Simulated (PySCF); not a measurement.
## Electronic structure of C₃H₁₀FPSi₂ in real space

The calculation's input:

```
{"job": {"kind": "nmr", "xc": "PBE0", "basis": "pcSseg-1"}, "charge": 0, "multiplicity": 1}
F      3.343560     1.964765     0.284782
Si     3.287626     0.359303     0.172182
P      1.250782    -0.245432     0.822092
Si     0.003069     0.693166    -0.791811
C     -1.777054     0.150755    -0.492929
C     -2.082161    -1.213767     0.059993
C     -2.279585    -0.010245     0.915512
H      3.660383     0.105618    -1.214542
H      4.274967    -0.122818     1.128028
H      1.331641    -1.504927     0.256735
H      0.125167     2.146945    -0.647518
H      0.422771     0.296451    -2.146122
H     -2.499240     0.536030    -1.202694
H     -1.252364    -1.866262     0.293976
H     -2.951237    -1.736554    -0.312072
H     -3.286835     0.306896     1.141975
H     -1.578489     0.152105     1.722503
```

Command:

```sh
OMP_NUM_THREADS=1 python probes_run.py task.json out
```

Geometry: GFN2-xTB.

Computed with PBE0/pcSseg-1, SCF density, gas phase, non-relativistic in PySCF.

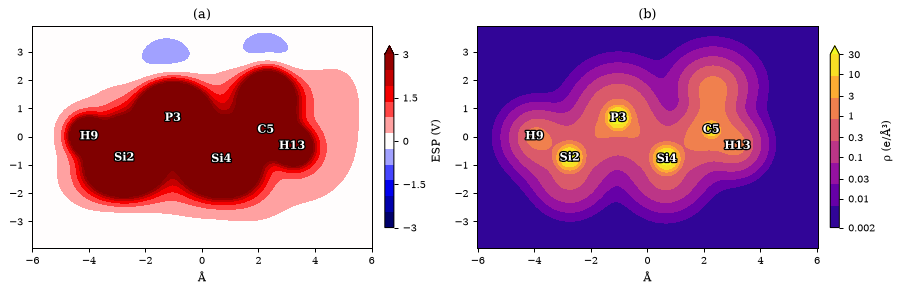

Figure 1. (a) electrostatic potential; (b) electron density on the plane of atoms Si4, C5 and H13.

**What does the map show?**

The section cuts through Si, P, C and H sites.
C–Si (1.88 Å): the density is about 0.93 e/Å³ at the midpoint.
Si–P (2.22 Å): ρ is about 0.77 e/Å³ halfway.
C–H (1.08 Å): the density is about 2 e/Å³ at the midpoint.
Si–H (1.46 Å): ρ at the midpoint is about 0.84 e/Å³.
In this plane, outside the dense part of the molecule, the potential is most negative (−0.4 V) near P3.

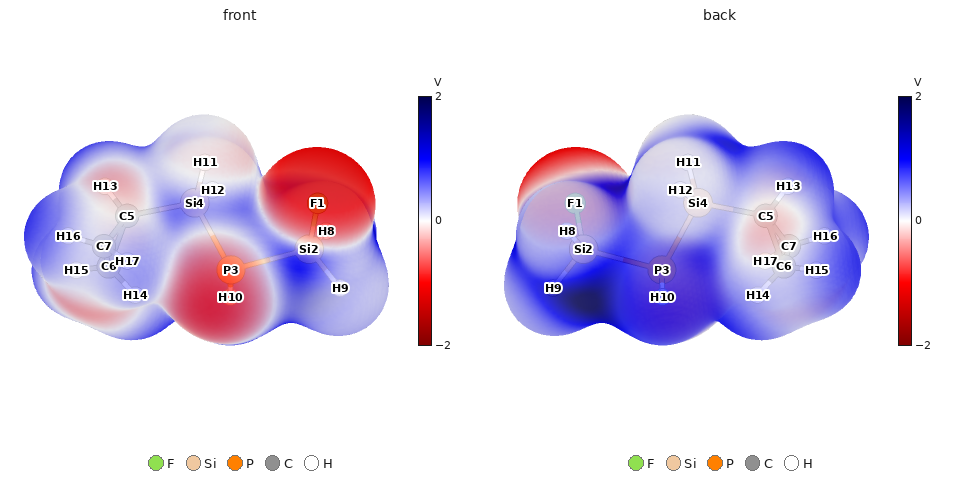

Figure 2. The electrostatic potential painted on the density surface at 0.002 e/bohr³, seen from the front and from behind; red is negative and blue positive.

**Which sites attract a positive test charge, and which a negative one?**

A positive charge is drawn to the negative regions and a negative charge to the positive ones. The most negative region (about −1.1 V) lies over F1, the most positive (about +1.9 V) over Si2.

**How polar is the molecule by this calculation?**

Its dipole moment is 2.33 D.

Timing: the PBE0/pcSseg-1 NMR shielding run behind this (17 atoms in its input) took 73 s of wall time on one thread of Arm Neoverse N1, with a peak memory of 0.84 GiB. The host was shared with other jobs.
